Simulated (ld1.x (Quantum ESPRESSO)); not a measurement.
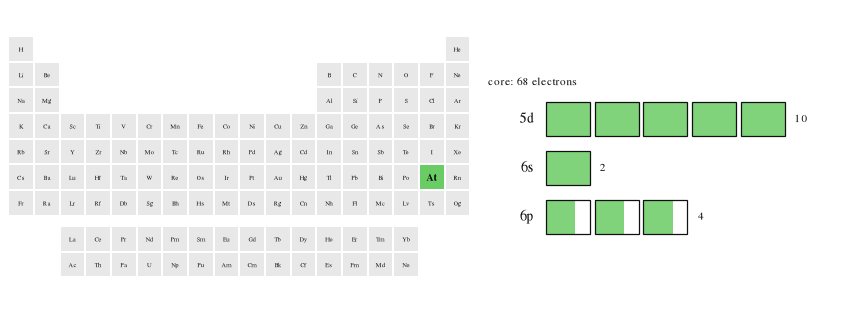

Fig. 1: Left, the place of astatine in the periodic table; right, the valence shells of the reference configuration: a box for each of the 2l + 1 orbitals, shaded by the share of the shell that is filled, with the electron count at the right.

Pseudopotential generation, with input and output: At

- system: astatine (At, Z = 85), core [Xe] 4f14, reference valence 5d10 6s2 6p4 (an ion of charge +1), valence charge 17.
- method: PAW potential, PBE, scalar-relativistic, made with ld1.x (Quantum ESPRESSO) 7.5

### Input file
```
 &input
   title='At', zed=85., rel=1, dft='PBE', iswitch=3,
   config='[Xe] 4f14 5d10 6s2 6p4',
   nld=3, rlderiv=2.85, eminld=-6.0, emaxld=5.0, deld=0.02
 /
 &inputp
   pseudotype=3, lpaw=.true., tm=.true., lloc=-1, rcloc=2.35,
   nlcc=.true., new_core_ps=.true., rcore=0.85,
   which_augfun='PSQ', rmatch_augfun_nc=.true.,
   file_pseudopw='At.UPF', file_wfcaegen='ae.wfc', file_wfcncgen='nc.wfc', file_beta='beta', file_chi='chi', file_wfcusgen='us.wfc'
 /
6
6S  1  0   2.00   0.00  1.45  1.55  0.0
6S  1  0   0.00  -0.75  1.45  1.55  0.0
6P  2  1   4.00   0.00  2.00  2.60  0.0
6P  2  1   0.00  -0.15  2.00  2.60  0.0
5D  3  2  10.00   0.00  1.20  1.45  0.0
5D  3  2   0.00  -3.10  1.20  1.45  0.0
 &test
   configts(1)='5d10 6s2 6p4'
 /
```

Run as:
```bash
ld1.x < At.in > At.out
```

### Output
```
     Program LD1 v.7.5
     --------------------------- All-electron run ----------------------------

     At
     scalar relativistic calculation

     atomic number is 85.00
     dft =PBE   lsd =0 sic =0 latt =0  beta=0.20 tr2=1.0E-14
     Exchange-correlation= PBE
                           (   1   4   3   4   0   0   0)
     mesh =1285 r(mesh) = 100.21809 a.u. xmin = -7.00 dx = 0.01250
     1 Ry =  13.60569312 eV, c = 137.03599908

     n l     nl                  e(Ry)          e(Ha)          e(eV)
     1 0     1S 1( 2.00)     -7052.4819     -3526.2409    -95953.9039
     2 0     2S 1( 2.00)     -1279.0648      -639.5324    -17402.5629
     2 1     2P 1( 6.00)     -1087.5242      -543.7621    -14796.5211
     3 0     3S 1( 2.00)      -312.5785      -156.2893     -4252.8478
     3 1     3P 1( 6.00)      -258.2589      -129.1294     -3513.7908
     4 0     4S 1( 2.00)       -74.1300       -37.0650     -1008.5903
     4 1     4P 1( 6.00)       -56.3478       -28.1739      -766.6502
     3 2     3D 1(10.00)      -205.5032      -102.7516     -2796.0137
     5 0     5S 1( 2.00)       -14.3711        -7.1855      -195.5284
     5 1     5P 1( 6.00)        -9.2480        -4.6240      -125.8254
     4 2     4D 1(10.00)       -36.5818       -18.2909      -497.7201
     4 3     4F 1(14.00)       -14.9586        -7.4793      -203.5226
     5 2     5D 1(10.00)        -3.5708        -1.7854       -48.5837
     6 0     6S 1( 2.00)        -2.0482        -1.0241       -27.8668
     6 1     6P 1( 4.00)        -1.0633        -0.5317       -14.4672

     final scf error:  6.6E-15 reached in  26 iterations

     Etot =  -45735.090097 Ry,  -22867.545049 Ha, -622257.600817 eV

     Ekin =   52287.760831 Ry,   26143.880415 Ha,  711411.227950 eV
     Encl = -114582.342873 Ry,  -57291.171436 Ha,-1558972.194444 eV
     Eh   =   17381.207985 Ry,    8690.603992 Ha,  236483.381950 eV
     Exc  =    -821.716040 Ry,    -410.858020 Ha,  -11180.016274 eV

     normalization and overlap integrals

     s(1S/1S) =  1.000000  <r> =   0.0153  <r2> =    0.0003  r(max) =   0.0093
     s(2S/2S) =  1.000000  <r> =   0.0643  <r2> =    0.0049  r(max) =   0.0541
     s(2P/2P) =  1.000000  <r> =   0.0588  <r2> =    0.0042  r(max) =   0.0454
     s(3S/3S) =  1.000000  <r> =   0.1659  <r2> =    0.0315  r(max) =   0.1526
     s(3P/3P) =  1.000000  <r> =   0.1685  <r2> =    0.0329  r(max) =   0.1545
     s(4S/4S) =  1.000000  <r> =   0.3632  <r2> =    0.1488  r(max) =   0.3438
     s(4P/4P) =  1.000000  <r> =   0.3884  <r2> =    0.1713  r(max) =   0.3614
     s(3D/3D) =  1.000000  <r> =   0.1528  <r2> =    0.0273  r(max) =   0.1249
     s(5S/5S) =  1.000000  <r> =   0.7885  <r2> =    0.6955  r(max) =   0.7370
     s(5P/5P) =  1.000000  <r> =   0.8949  <r2> =    0.9008  r(max) =   0.8248
     s(4D/4D) =  1.000000  <r> =   0.4064  <r2> =    0.1903  r(max) =   0.3706
     s(4F/4F) =  1.000000  <r> =   0.4177  <r2> =    0.2071  r(max) =   0.3270
     s(5D/5D) =  1.000000  <r> =   1.1207  <r2> =    1.4413  r(max) =   0.9703
     s(6S/6S) =  1.000000  <r> =   1.9206  <r2> =    4.1427  r(max) =   1.7029
     s(6P/6P) =  1.000000  <r> =   2.4759  <r2> =    6.9490  r(max) =   2.1326

     ------------------------ End of All-electron run ------------------------

     --------------------- Generating PAW atomic setup --------------------

      Generating local potential from pseudized AE potential:
      Matching radius rcloc =   2.3500

      Local pseudo, rcloc= 2.357 Estimated cut-off energy=     4.33 Ry

      Computing core charge for nlcc:

       r > 0.86 : true rho core
      Core charge pseudized with two Bessel functions
      Integrated core pseudo-charge :  19.99
      Wfc-us  6S rcutus= 1.541  Estimated cut-off energy=    17.59 Ry
      Wfc-us  6S rcutus= 1.541  Estimated cut-off energy=    19.03 Ry
      Wfc-us  6P rcutus= 2.605  Estimated cut-off energy=    11.60 Ry
      Wfc-us  6P rcutus= 2.605  Estimated cut-off energy=    14.38 Ry
      Wfc-us  5D rcutus= 1.466  Estimated cut-off energy=    55.27 Ry
      Wfc-us  5D rcutus= 1.466  Estimated cut-off energy=    57.57 Ry

     Required augmentation: PSQ   radius:    2.600000

     Q pseudized with Bessel functions
     Expected ecutrho=     358.1307 due to l1=  2   l2=  2

     Estimated PAW energy = -983.627218 Ryd

     The PAW screened D coefficients
     0.15096     0.21213     0.00000     0.00000     0.00000     0.00000
     0.21213     0.26445     0.00000     0.00000     0.00000     0.00000
     0.00000     0.00000     1.14167     0.87647     0.00000     0.00000
     0.00000     0.00000     0.87647     0.68035     0.00000     0.00000
     0.00000     0.00000     0.00000     0.00000    -5.83252    -3.27042
     0.00000     0.00000     0.00000     0.00000    -3.27042    -1.83691

     The PAW descreened D coefficients (US)
     0.79760     0.78806     0.00000     0.00000     0.00000     0.00000
     0.78806     0.77258     0.00000     0.00000     0.00000     0.00000
     0.00000     0.00000     0.18384     0.09201     0.00000     0.00000
     0.00000     0.00000     0.09201     0.03113     0.00000     0.00000
     0.00000     0.00000     0.00000     0.00000    -4.84315    -2.67998
     0.00000     0.00000     0.00000     0.00000    -2.67998    -1.45843

     ------------------- End of pseudopotential generation -------------------

     --------------------------- All-electron run ----------------------------

     At
     scalar relativistic calculation

     atomic number is 85.00
     dft = SLA  PW   PBX  PBC   lsd =0 sic =0 latt =0  beta=0.20 tr2=1.0E-14
     Exchange-correlation=  SLA  PW   PBX  PBC
                           (   1   4   3   4   0   0   0)
     mesh =1285 r(mesh) = 100.21809 a.u. xmin = -7.00 dx = 0.01250
     1 Ry =  13.60569312 eV, c = 137.03599908

     n l     nl                  e(Ry)          e(Ha)          e(eV)
     1 0     1S 1( 2.00)     -7052.4819     -3526.2409    -95953.9039
     2 0     2S 1( 2.00)     -1279.0648      -639.5324    -17402.5629
     2 1     2P 1( 6.00)     -1087.5242      -543.7621    -14796.5211
     3 0     3S 1( 2.00)      -312.5785      -156.2893     -4252.8478
     3 1     3P 1( 6.00)      -258.2589      -129.1294     -3513.7908
     4 0     4S 1( 2.00)       -74.1300       -37.0650     -1008.5903
     4 1     4P 1( 6.00)       -56.3478       -28.1739      -766.6502
     3 2     3D 1(10.00)      -205.5032      -102.7516     -2796.0137
     5 0     5S 1( 2.00)       -14.3711        -7.1855      -195.5284
     5 1     5P 1( 6.00)        -9.2480        -4.6240      -125.8254
     4 2     4D 1(10.00)       -36.5818       -18.2909      -497.7201
     4 3     4F 1(14.00)       -14.9586        -7.4793      -203.5226
     5 2     5D 1(10.00)        -3.5708        -1.7854       -48.5837
     6 0     6S 1( 2.00)        -2.0482        -1.0241       -27.8668
     6 1     6P 1( 4.00)        -1.0633        -0.5317       -14.4672

     final scf error:  6.6E-15 reached in  26 iterations

     Etot =  -45735.090097 Ry,  -22867.545049 Ha, -622257.600817 eV

     Ekin =   52287.760831 Ry,   26143.880415 Ha,  711411.227950 eV
     Encl = -114582.342873 Ry,  -57291.171436 Ha,-1558972.194444 eV
     Eh   =   17381.207985 Ry,    8690.603992 Ha,  236483.381950 eV
     Exc  =    -821.716040 Ry,    -410.858020 Ha,  -11180.016274 eV

     normalization and overlap integrals

     s(1S/1S) =  1.000000  <r> =   0.0153  <r2> =    0.0003  r(max) =   0.0093
     s(2S/2S) =  1.000000  <r> =   0.0643  <r2> =    0.0049  r(max) =   0.0541
     s(2P/2P) =  1.000000  <r> =   0.0588  <r2> =    0.0042  r(max) =   0.0454
     s(3S/3S) =  1.000000  <r> =   0.1659  <r2> =    0.0315  r(max) =   0.1526
     s(3P/3P) =  1.000000  <r> =   0.1685  <r2> =    0.0329  r(max) =   0.1545
     s(4S/4S) =  1.000000  <r> =   0.3632  <r2> =    0.1488  r(max) =   0.3438
     s(4P/4P) =  1.000000  <r> =   0.3884  <r2> =    0.1713  r(max) =   0.3614
     s(3D/3D) =  1.000000  <r> =   0.1528  <r2> =    0.0273  r(max) =   0.1249
     s(5S/5S) =  1.000000  <r> =   0.7885  <r2> =    0.6955  r(max) =   0.7370
     s(5P/5P) =  1.000000  <r> =   0.8949  <r2> =    0.9008  r(max) =   0.8248
     s(4D/4D) =  1.000000  <r> =   0.4064  <r2> =    0.1903  r(max) =   0.3706
     s(4F/4F) =  1.000000  <r> =   0.4177  <r2> =    0.2071  r(max) =   0.3270
     s(5D/5D) =  1.000000  <r> =   1.1207  <r2> =    1.4413  r(max) =   0.9703
     s(6S/6S) =  1.000000  <r> =   1.9206  <r2> =    4.1427  r(max) =   1.7029
     s(6P/6P) =  1.000000  <r> =   2.4759  <r2> =    6.9490  r(max) =   2.1326

     ------------------------ End of All-electron run ------------------------

     Computing logarithmic derivative in   2.86085

       Warning: n=1, l=0 expected 0 nodes, found 1
       Setting wfc to zero for this iteration
       (This warning will only be printed once per wavefunction)

       Zero norm: self consistency problem; state:  2 (l=  0, j=0.0)

       Warning: n=3, l=2 expected 0 nodes, found 1
       Setting wfc to zero for this iteration
       (This warning will only be printed once per wavefunction)

       Zero norm: self consistency problem; state:  2 (l=  0, j=0.0)
       Zero norm: self consistency problem; state:  2 (l=  0, j=0.0)

       Warning: n=2, l=1 expected 0 nodes, found 1
       Setting wfc to zero for this iteration
       (This warning will only be printed once per wavefunction)

       Zero norm: self consistency problem; state:  3 (l=  1, j=0.0)
       Zero norm: self consistency problem; state:  2 (l=  0, j=0.0)
       Zero norm: self consistency problem; state:  2 (l=  0, j=0.0)
       Zero norm: self consistency problem; state:  2 (l=  0, j=0.0)
       Zero norm: self consistency problem; state:  2 (l=  0, j=0.0)
       Zero norm: self consistency problem; state:  2 (l=  0, j=0.0)
       Zero norm: self consistency problem; state:  2 (l=  0, j=0.0)
       Zero norm: self consistency problem; state:  2 (l=  0, j=0.0)
       Zero norm: self consistency problem; state:  2 (l=  0, j=0.0)
       Zero norm: self consistency problem; state:  2 (l=  0, j=0.0)
       Zero norm: self consistency problem; state:  2 (l=  0, j=0.0)
       Zero norm: self consistency problem; state:  2 (l=  0, j=0.0)
       Zero norm: self consistency problem; state:  2 (l=  0, j=0.0)
       Zero norm: self consistency problem; state:  2 (l=  0, j=0.0)
       Zero norm: self consistency problem; state:  2 (l=  0, j=0.0)
       Zero norm: self consistency problem; state:  2 (l=  0, j=0.0)
       Zero norm: self consistency problem; state:  2 (l=  0, j=0.0)
       Zero norm: self consistency problem; state:  2 (l=  0, j=0.0)
       Zero norm: self consistency problem; state:  2 (l=  0, j=0.0)
       Zero norm: self consistency problem; state:  2 (l=  0, j=0.0)
       Zero norm: self consistency problem; state:  2 (l=  0, j=0.0)
       Zero norm: self consistency problem; state:  2 (l=  0, j=0.0)
       Zero norm: self consistency problem; state:  2 (l=  0, j=0.0)
       Zero norm: self consistency problem; state:  2 (l=  0, j=0.0)
       Zero norm: self consistency problem; state:  2 (l=  0, j=0.0)
       Zero norm: self consistency problem; state:  2 (l=  0, j=0.0)
       Zero norm: self consistency problem; state:  2 (l=  0, j=0.0)

 %%%%%%%%%%%%%%%%%%%%%%%%%%%%%%%%%%%%%%%%%%%%%%%%%%%%%%%%%%%%%%%%%%%%%%%%%%%%%%
     Error in routine run_pseudo (1):
     Errors in PS-KS equation
 %%%%%%%%%%%%%%%%%%%%%%%%%%%%%%%%%%%%%%%%%%%%%%%%%%%%%%%%%%%%%%%%%%%%%%%%%%%%%%

     stopping ...
```

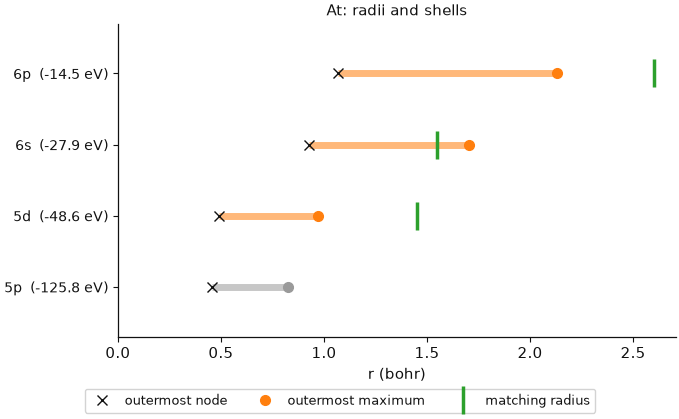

Fig. 2: Outer shells of the all-electron reference atom: each bar runs from the outermost node (or the nucleus) to the outermost maximum of u(r); the tick is the radius chosen for the pseudo-wave. Shells without a tick have no pseudo-wave of their own. Levels, nodes and maxima are from ld1.x, scalar-relativistic.

- Radii against the shells: 5d: 1.45 bohr, outside the maximum; 6s: 1.55 bohr, between node and maximum; 6p: 2.60 bohr, outside the maximum.

### What the run reported

```
 quantity                      value
  outcome        ended with an error
 hardware  1 CPU thread, shared host
wall time                      1.1 s
```

### Diagnosis

The generator stopped with the message “run_pseudo: Errors in PS-KS equation”. In words: the pseudo-atom solver did not find the valence states with the expected number of nodes, which is the usual sign of a ghost state.
